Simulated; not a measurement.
# Single-point calculation of ScS

ScS (Fm-3m, 2 atoms in the cell), computed with DFT, PBE, dispersion d4, all-electron datasets made for the crystal, no spin polarisation.

Figures and captions count atoms from 1; the log counts them from 0 in places.

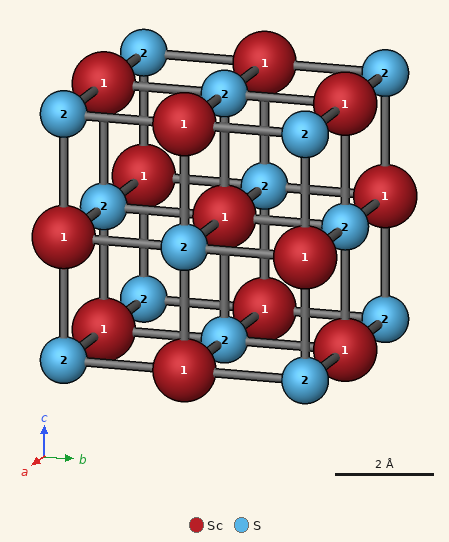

Figure 1. The structure as given in the input (ball-and-stick view of the cell 4 times as large as that of the calculation, set on its symmetry axes, seen slightly off an axis; atoms are numbered from 1 in the order of the input). Near neighbours in the crystal (not all of them lie inside the picture): Sc has 6 S at 2.61 Å; S has 6 Sc at 2.61 Å.

The input
```yaml
crystal:
  lattice:
    - [0.0, 2.6087854578, 2.6087854578]
    - [2.6087854578, 0.0, 2.6087854578]
    - [2.6087854578, 2.6087854578, 0.0]
  atoms:
    - { symbol: Sc, position: [0.5, 0.5, 0.5] }
    - { symbol: S, position: [0.0, 0.0, 0.0] }
kpoints:
  mp_grid: { grid: [12, 12, 12] }
scf:
  occupations: { method: fermi_dirac, width: 0.05 }
hamiltonian:
  xc: pbe
  pseudopotentials: { kind: all_electron, datasets: crystal }
  dispersion: d4
output:
  forces: true
  stress: true
  eigenvalues: true
  efg: { contact_densities: true }
```

Hardware: 1 thread of AMD EPYC (Zen 5), 64 GiB of memory available, shared host.

Launch command:
```bash
dft run input.yaml --threads 1 --pin off --max-ram 2048MiB --backend cpu --events-out ev --progress --plain --runs-dir out
```

What the program printed
```
hamiltonian.pseudopotentials.datasets: crystal makes datasets for this crystal and solves the spheres of its atoms anew in each pass: cutoff 240.0 eV, the density's 960.0 eV; recipe c0b9ee13a5dd.33, for an error of 0.50 meV an atom under PBE, 1.0 meV for the cell; an energy difference from a run of another recipe may be off by several times the error for the cell, under r2SCAN by more, where some 0.1 meV an atom stays at smaller errors; S in spheres of 1.249 Å, 6 of its electrons in bands; Sc in spheres of 1.355 Å, 11 of its electrons in bands
band count auto-derived: 15 (N_el = 17.0; filled up to band 9; 13 by the electrons, moments and atoms)
Engine: dft, x86_64-unknown-linux-gnu
Pseudopotentials: kind: all_electron
Pseudopotential: Sc, paw, valence charge 11, recommended cutoff 240 eV (normal), crystal/all_electron/pbe/scalar/gaussian/Sc, Koelling and Harmon's equation, gaussian nucleus
Pseudopotential: S, paw, valence charge 6, recommended cutoff 240 eV (normal), crystal/all_electron/pbe/scalar/gaussian/S, Koelling and Harmon's equation, gaussian nucleus
Functional definition: PBE
  parameter kappa = 0.804
  parameter beta = 0.06672455060314922
  exchange = pbe_x(kappa = kappa, mu = beta*pi^2/3)
  correlation = pbe_c(beta = beta)
Crystal: 2 atoms, lattice volume = 35.510 Å³
Basis set: ecut = 240 eV, 307 PW (Γ), exchange–correlation on 40×40×40 points (8 copies of the dense FFT grid, shifted against one another)
Bands: 15, of which v1, the nominal top of the filled ones, is band 9 counted from 1 (8 counted from 0)
Symmetry: 48 space group operations
Space group: Fm-3m (ITA 225), of the structure as read, at distance tolerance 3.3e-5 Å
k-points: 72 of 1728
Non-local potential: Sc, projectors of the file, l = 0: 2, l = 1: 2, l = 2: 2
Non-local potential: S, projectors of the file, l = 0: 1, l = 1: 1, l = 2: 2
PAW form: soft (Blöchl's): semilocal exchange-correlation on the pseudo side does not see the compensation charge
PAW one-centre angular grid: Sc, 590 points (default); XC on its mesh's 1953 points in the sphere
PAW one-centre angular grid: S, 110 points (default); XC on its mesh's 1957 points in the sphere
Initial density: superposition of atomic densities (neutral atoms: chi_scale 0, normalization atom)
Initial wavefunctions: pseudopotential atomic-orbital guess
Functional: x = pbe(κ = 0.804, μ = 0.2195149727645171), c = pbe(β = 0.06672455060314922)
iter 1 solved again at ethr=4.11e-3 eV; its pass at ethr=1.00e-1 eV (dr2=6.99e-1 eV) is discarded
SCF iter   1: F=—  HF=-31662.916598 eV  |F-HF|=—  |Δ(HF+E_count)|=         —  Δρ=3.20e-2  dr2=6.79e-1  ethr=4.11e-3  ⟨swp⟩=3.0  Hψ=5992  notcnv=0
preconditioner: auto → Kerker (q_TF=auto, 2.413 Å⁻¹)  [metal: Δε(μ)=0.093 eV  Ē_g=10.456 eV  σ=0.050 eV  W_gap=0.43  n_scr=14 (ndim 8)  ℏωp=18.7 eV  f_vac=0.000  D(μ)=0.62/eV (n_scr^D=0)]
SCF iter   2: F=—  HF=-31662.796611 eV  |F-HF|=—  |Δ(HF+E_count)|=   1.20e-1  Δρ=1.63e-2  dr2=1.52e-1  ethr=4.00e-3  ⟨swp⟩=3.1  Hψ=2354  notcnv=0  defer=4
iter 3 solved again at ethr=5.21e-5 eV; its pass at ethr=8.96e-4 eV (dr2=8.86e-3 eV) is discarded
SCF iter   3: F=—  HF=-31662.786397 eV  |F-HF|=—  |Δ(HF+E_count)|=   1.02e-2  Δρ=5.82e-3  dr2=8.80e-3  ethr=5.21e-5  ⟨swp⟩=2.1  Hψ=5196  notcnv=0  defer=3
SCF iter   4: F=—  HF=-31662.790268 eV  |F-HF|=—  |Δ(HF+E_count)|=   3.87e-3  Δρ=2.12e-3  dr2=1.55e-3  ethr=5.18e-5  ⟨swp⟩=2.6  Hψ=2161  notcnv=0  defer=6
SCF iter   5: F=—  HF=-31662.791184 eV  |F-HF|=—  |Δ(HF+E_count)|=   9.16e-4  Δρ=7.88e-4  dr2=2.37e-4  ethr=9.09e-6  ⟨swp⟩=3.5  Hψ=3182  notcnv=0  defer=2
SCF iter   6: F=—  HF=-31662.791250 eV  |F-HF|=—  |Δ(HF+E_count)|=   6.63e-5  Δρ=1.99e-4  dr2=1.24e-5  ethr=1.40e-6  ⟨swp⟩=2.8  Hψ=2524  notcnv=0  defer=2
SCF iter   7: F=—  HF=-31662.791269 eV  |F-HF|=—  |Δ(HF+E_count)|=   1.92e-5  Δρ=5.20e-5  dr2=7.31e-7  ethr=7.30e-8  ⟨swp⟩=3.4  Hψ=2004  notcnv=0  defer=2
SCF iter   8: F=—  HF=-31662.791270 eV  |F-HF|=—  |Δ(HF+E_count)|=   5.31e-7  Δρ=1.96e-5  dr2=2.10e-7  ethr=4.30e-9  ⟨swp⟩=3.9  Hψ=2324  notcnv=0  defer=2
SCF iter   9: F=-31662.791270 eV  HF=-31662.791270 eV  |F-HF|=3.76e-9  |Δ(HF+E_count)|=   5.33e-8  Δρ=5.04e-6  dr2=7.20e-9  ethr=1.24e-9  ⟨swp⟩=3.2  Hψ=1850  notcnv=0  defer=2
SCF 1 converged in 9 iterations: F = -31662.791266 eV  dr2 = 7.20e-9
  Residual-converged pass: ⟨swp⟩=4.0  Hψ=2676  notcnv=0  max |occ|·‖R‖ = 5.1e-6 eV (tolerance 5.3e-6 eV)  dr2=7.91e-9  dr2_onsite=6.77e-9  max |Δocc| = 3.4e-10
  greatest PAW one-centre occupation: 0.998 electrons in one spin orbital (limit 2), on the Sc atom at site 0 (counted from 0), in its partial waves of l = 0
```

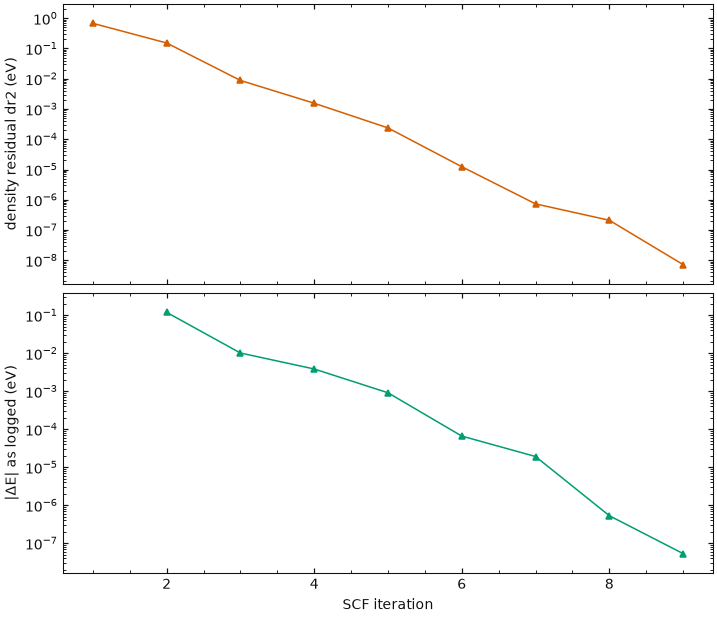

Figure 2. Convergence of the self-consistent field: density residual dr2 and size of the energy change against the SCF iteration. The residual falls at every step.

```
SCF converged after 9 iterations
Free energy (F): -31662.791266 eV
Harris-Foulkes:  -31662.791266 eV  (|F-HF|=3.76e-9)
Internal energy: -31662.784758 eV  (E = F + TS)
E sigma→0 (E₀):  -31662.788012 eV
Entropy (-TS):   -0.006509 eV (-3.254 meV/atom)
Past the cutoff: the bands carry plane waves up to 1.75 times it, of which those up to 1.5 times it add -0.000333 eV an atom, each by itself; the spheres take 0.000142 eV an atom off the energy for waves past 1.75 times it
By the cutoff:   a pressure is off by up to 0.006 GPa (1.2 times the spheres' own share and the shells' term, over an atom's volume, and 0.004 GPa: a bound that held against runs at twice the plane waves)
Past the cutoffs: a stress includes 0.0014 GPa for waves and charges beyond them, in addition to the slope of what the spheres take
In the spheres:  the bands' charges fall short by 1.7e-6 e at most (sound up to 1e-3)
Fermi energy:    12.795560 eV
--- Per-component energies (eV) ---
  E_band       = -119.058929
  E_kinetic    = 209.611560
  E_local      = -580.725806  (includes V_loc(G=0)·N_el)
  E_nonlocal   = -18.172321
  E_hartree    = 304.669066
  E_xc         = -113.619059
  E_vxc        = -147.786604  (∫ρ·V_xc dr)
  E_paw        = -31970.666393  (= ΣΔE_a)
  E_vpaw       = -1890.014016  (= ΣTr[D̂ρ^β])
  E_ewald      = -1191.791588
  E_disp       = -0.779795  (pairwise vdW)
  E_smearing   = -0.006509  (= −TS)
  E_closure    = 1698.689579  (closes the sum)
  Σ components = -31662.791266   (vs F -31662.791266, Δ=-3.64e-12)
  The terms above E_closure are by the made datasets' own strengths, without shells solved beside the bands.
--- Forces (eV/Å), atoms counted from 1 ---
  atom   1  Sc     0.00000000    -0.00000000    -0.00000000
  atom   2  S     -0.00000000     0.00000000     0.00000000
  max |Σ_I F_I| component: 2.01e-29 eV/Å
--- Stress (GPa, compression-positive) ---
       -3.512593      -0.000000       0.000000
       -0.000000      -3.512593      -0.000000
        0.000000       0.000000      -3.512593
  P = ⅓ Tr σ = -3.5126 GPa (-35.126 kbar)
--- PAW observables at the nuclei: V_zz in 10²¹ V/m², potentials from the cell's mean, atoms counted from 1 ---
  atom   1  Sc V_zz =    -0.000000   η = 0.0000   by run symmetry: forbidden
            electrostatic potential = -2370.391092 V   contact ρ = 48598.538610 e/Å³
  atom   2  S  V_zz =    +0.000000   η = 0.0000   by run symmetry: forbidden
            electrostatic potential = -1636.051885 V   contact ρ = 19781.720905 e/Å³
--- Band table (eV; the first three rows and the last of 72) ---
  k-point 0: bands = ["-37.6103", "-16.2153", "-16.2153", "-16.2153", "-2.7046", "9.7603", "9.7603", "9.7603", "12.4820", "12.4820", "12.4820", "12.9637", "12.9637", "15.1735"]
  k-point 1: bands = ["-37.6093", "-16.2272", "-16.2163", "-16.2163", "-2.6303", "9.2808", "9.5286", "9.5286", "12.6045", "12.6045", "12.6210", "13.2727", "13.2727", "15.5547"]
  k-point 2: bands = ["-37.6066", "-16.2596", "-16.2193", "-16.2193", "-2.4192", "8.2684", "9.0423", "9.0423", "12.8448", "12.8973", "12.8973", "14.0451", "14.0451", "16.4272"]
  k-point 71: bands = ["-37.5906", "-16.3118", "-16.3118", "-16.2774", "-1.4237", "7.0551", "7.0551", "7.4106", "13.5409", "13.5409", "14.6472", "14.9935", "15.0170", "19.5820"]
```

Results in brief

| quantity | value |
| --- | --- |
| outcome | converged |
| space group (tolerance 0.01 Å) | Fm-3m (225) |
| electrons in bands (core shells apart) | 17 |
| free energy | −31662.7913 eV |
| Fermi energy | 12.796 eV |
| pressure | −3.51 GPa |
| largest force (length of the vector) | under 0.001 eV/Å |
| wall time | 3.2 s |
| peak memory | 0.48 GiB |

Settings chosen away from the usual ones: hamiltonian.dispersion = "d4". The cell holds an odd number of electrons but the run has no spin polarisation, so it comes out as a metal.
